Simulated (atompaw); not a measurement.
**A PAW (atompaw) potential for Cu, from input to tests**

Task: generate the file, and judge it by its logarithmic derivatives, its ghosts and its cutoff.

The numbers are computed with atompaw 4.2.0.5 (PBE, scalar-relativistic, spin-unpolarised reference atom).

## Step 1: The design

The settings as typed:

```json
{
 "element": "copper (Cu, Z = 29)",
 "type": "PAW",
 "frozen core": "[Ne] 3s2",
 "valence charge": "17",
 "reference configuration": "3p6 3d10 4s1 4p0",
 "partial waves": "4s (bound): rc 2.15 bohr; 4s channel at 2.1 Ry: rc 2.15 bohr; 3p (bound): rc 0.85 bohr; 4p (bound, empty): rc 1.20 bohr; 3d (bound): rc 1.70 bohr; 3d channel at 0.5 Ry: rc 1.70 bohr",
 "local potential": "vpsmatchnc scheme with l = 3 at 1 Ry, radius 1.95 bohr",
 "core correction": "smooth core density matched at 1.25 bohr",
 "augmentation charge": "sinc compensation charge, radius 1.75 bohr; PAW radius 2.15 bohr; waves and projectors: custom rrkj vanderbiltortho"
}
```

## Step 2: Generation

The input, Cu.input:

```
Cu 29
GGA-PBE scalarrelativistic loggrid 1500 logderivrange -7 5 301
4 4 3 0 0 0
4 0 1
4 1 0
0 0 0
c
c
c
v
c
v
v
v
2
2.15 1.75 1.95 1.25
y
2.1
n
n
y
0.5
n
custom rrkj vanderbiltortho sinc
3 1 vpsmatchnc
2.15
2.15
0.85
1.20
1.70
1.70
PWSCFOUT
UPFDX 0.0125d0 UPFXMIN -7.d0 UPFZMESH 29.d0
END
```

The run is started by

```sh
$ atompaw < Cu.input > Cu.log
```

What the program wrote to the file Cu (summary file):

```text
 Completed calculations for Cu (AE)

 Exchange-correlation type: GGA, Perdew-Burke-Ernzerhof

 Radial integration grid is logarithmic 
 r0 =   2.8831811E-04 h =   8.3612251E-03   n =      1500 rmax =   8.0000000E+01

 Scalar relativistic calculation

 AEatom converged in  38 iterations
   nz     =  29.00
   delta  =       7.356348099159E-17

 All Electron Orbital energies:         
  n  l      occupancy      energy
  1  0      2.0000000E+00 -6.5054903E+02
  2  0      2.0000000E+00 -7.8090464E+01
  3  0      2.0000000E+00 -8.4306053E+00
  4  0      1.0000000E+00 -3.3883346E-01
  2  1      6.0000000E+00 -6.7396579E+01
  3  1      6.0000000E+00 -5.3024977E+00
  4  1      0.0000000E+00 -5.1232740E-02
  3  2      1.0000000E+01 -3.7034877E-01

 Total energy
   Total                    :    -3309.69835494030622

 ---
 Completed calculations for Cu (SC)

 Exchange-correlation type: GGA, Perdew-Burke-Ernzerhof

 Radial integration grid is logarithmic 
 r0 =   2.8831811E-04 h =   8.3612251E-03   n =      1500 rmax =   8.0000000E+01

 Scalar relativistic calculation

 SCatom converged in   1 iterations
   nz     =  29.00
   delta  =       6.757446257947E-17

 Valence Electron Orbital energies:         
  n  l      occupancy      energy
   4  0      1.0000000E+00 -3.3883346E-01
   3  1      6.0000000E+00 -5.3024977E+00
   4  1      0.0000000E+00 -5.1232740E-02
   3  2      1.0000000E+01 -3.7034877E-01

 Total energy
   Total                    :    -3309.69835494189465
   Valence                  :     -397.95415698385773

 PAW parameters: 
       lmax =            2
         rc =    2.1594369118301051     
        irc =         1068
   rc_shape =    1.7520487742304323     
    rc_vloc =    1.9532579194432786     
    rc_core =    1.2539160165281618     
   Vloc: VPS match (norm-conservation) with l= 3;e=   1.0000E+00
   Projector type: RRKJ pseudization + Vanderbilt ortho.
   Sinc^2 compensation charge shape zeroed at   1.7520E+00

 Number of basis functions     6
 No.   n  nodes  l      Energy         Cp coeff         Occ
  1    4    3    0   -0.3388335E+00  0.5340112E+02  0.1000000E+01
  2  999    4    0    0.2100000E+01  0.5811347E+00  0.0000000E+00
  3    3    1    1   -0.5302498E+01 -0.8855295E+00  0.6000000E+01
  4    4    2    1   -0.5123274E-01 -0.3166369E+02  0.0000000E+00
  5    3    0    2   -0.3703488E+00 -0.3050090E+01  0.1000000E+02
  6  999    1    2    0.5000000E+00 -0.7961192E+00  0.0000000E+00

 Eigenvalues of overlap operator (in the basis of projectors):
    1        3.36443251E-02
    2        2.72868813E-01
    3        2.07413657E+00
    4        3.73576277E+01
    5        4.33338720E+01
    6        3.23849467E+02

 Orbital leakage outside PAW augmentation regions
   orb  is_core?  %out_of_sphere
   1 0    T           0.00
   2 0    T          -0.00
   3 0    T           0.03
   4 0    F          71.03
   2 1    T           0.00
   3 1    F           0.14
   4 1    F          93.59
   3 2    F           6.97

 Summary of PAW energies
   Total valence energy     :   -397.95415922801845
   Smooth energy            :     32.88143863308278
   One center               :   -430.83559786110123
   Smooth kinetic           :     93.92236550156373
   Vloc energy              :    -45.16307434820842
   Smooth exch-corr         :    -18.95672193672034
   One-center xc            :   -116.11051222368808
```

Run time: 4.7 s. Hardware: 1 thread of Intel Xeon 6975P-C, shared host.

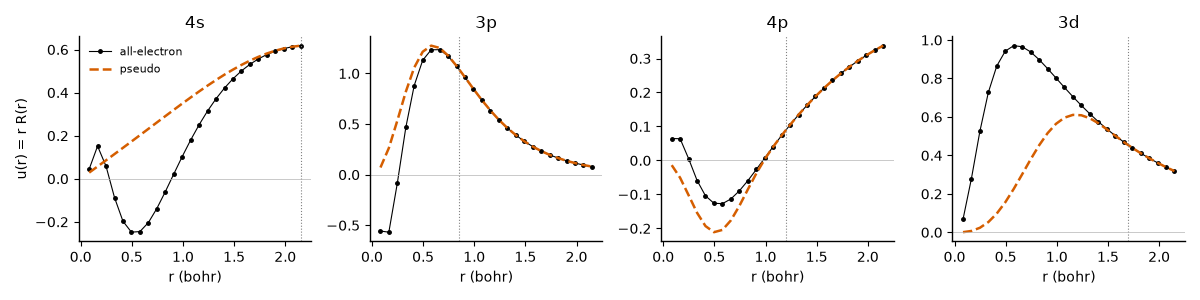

All-electron and pseudo partial waves (4s, 3p, 4p, 3d), with the matching radii dotted. The curves join 26 sampled radii, too few to resolve the innermost nodes.

## Step 3: Logarithmic derivatives

Taken from the files of the generation run. The phase is arctan(r·u′/u) with u = r·R, unwrapped, with energies in Ry. A pole is an energy at which the radial function vanishes at the test radius. The pseudo phase is shifted by a multiple of π to meet the all-electron one at the reference energy. Levels narrower than the energy grid can be missing from the poles. Where the grid stepped over a known ghost or core level, its pole and its step of π were put in at the level's energy. The last column is the largest difference on the grid between −1 and +1 Ry.

| channel | radius (bohr) | reference (Ry) | poles AE | poles PS | window around the reference with phases within 0.05 rad (Ry) | largest difference near zero (rad) |
| --- | --- | --- | --- | --- | --- | --- |
| s | 2.16 | -0.34 | 2.86 | -0.51, 2.86 | above -0.5 | 3.140 |
| p | 2.16 | -0.05 | -5.27, 4.18 | -5.27, 4.19 | the whole range | 0.001 |
| d | 2.16 | -0.37 | -0.15 | -0.15 | the whole range | 0.000 |

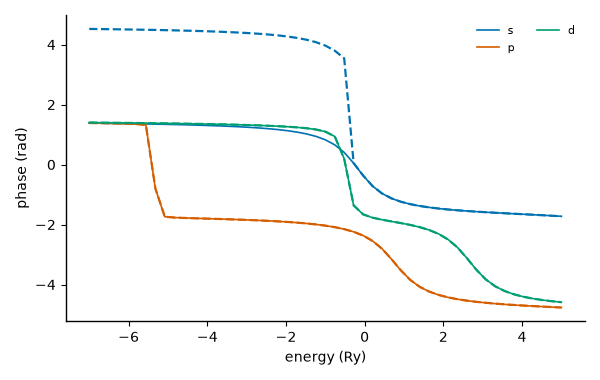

Phases by channel: all-electron solid, pseudo dashed.

## Step 4: Plane-wave convergence, by spherical Bessel functions

This step uses the generator's waves and projectors in a separate script. Basis: spherical Bessel functions vanishing at 20 bohr, q² up to the cutoff; potential fixed at the reference.

All-electron valence levels (Ry): 4s -0.3388, 3p -5.3025, 4p -0.0512, 3d -0.3703. The lowest levels of each channel (Ry) by cutoff; the last column sums, over occupied levels, occupation times the distance from the level at 400 Ry. A positive value at high cutoff is not a bound level.

```csv
cutoff (Ry),s #1,s #2,p #1,p #2,d #1,f #1,Σ f·Δε (mRy)
8,-0.3387,0.0080,-2.1257,-0.0046,0.0598,0.1119,23361.9
21,-0.3388,0.0080,-4.4497,-0.0279,-0.3314,0.1119,5505.5
45,-0.4192,-0.3388,-5.0431,-0.0398,-0.3699,0.1119,1559.9
80,-0.5057,-0.3388,-5.2746,-0.0506,-0.3703,0.1119,167.0
110,-0.5064,-0.3388,-5.3010,-0.0511,-0.3704,0.1119,8.3
140,-0.5065,-0.3388,-5.3015,-0.0511,-0.3704,0.1119,5.1
200,-0.5065,-0.3388,-5.3022,-0.0511,-0.3704,0.1119,0.8
260,-0.5065,-0.3388,-5.3023,-0.0511,-0.3704,0.1119,0.4
400,-0.5065,-0.3388,-5.3023,-0.0511,-0.3704,0.1119,0.0
```

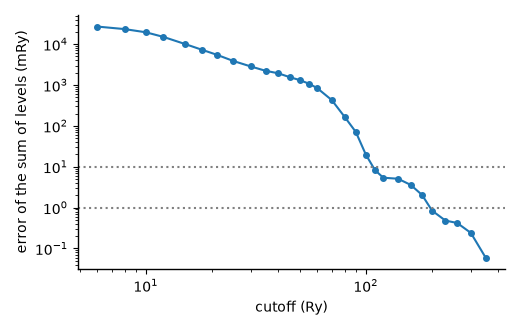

Occupation-weighted error of the valence levels against the cutoff; the dotted lines mark 10 and 1 mRy.

The sum stays within 10 mRy from 110 Ry and within 1 mRy from 200 Ry. The sum leaves out empty levels, which can need more. Ghost test: ghost state, bound below the all-electron valence or empty levels of the same l: s at -6.9 eV.

## Step 5: Results

```
                                                quantity                             value
               cutoffs for 10 and 1 mRy, occupied levels                 110 Ry and 200 Ry
                                            bound ghosts                     s at -6.89 eV
largest phase difference near zero energy, channels read                         3.140 rad
         lowest eigenvalue of the overlap (Bessel basis)                         0.124 (p)
        share of valence orbitals outside the PAW sphere  4s 71 %, 3p 0 %, 4p 94 %, 3d 7 %
                                                UPF file                           written
```

What this shows: A bound ghost (s) makes it unfit for use: electrons can fall into a state that the atom doesn't have. By its cutoff, 110 Ry for the looser tolerance, it is hard. The slowest occupied level is 3p: taken alone it needs 120 Ry to come within 1 mRy, against 40 Ry for 3d. Of the channels read, s scatters worst near zero energy, by up to 3.14 rad (at the energies tabulated). A step near π is an extra or missing state, not a misfit of shape. The pseudo curves have a pole with no partner nearby in the atom's: s at -0.51 Ry. These are tests on the free atom; a crystal test is still owed.
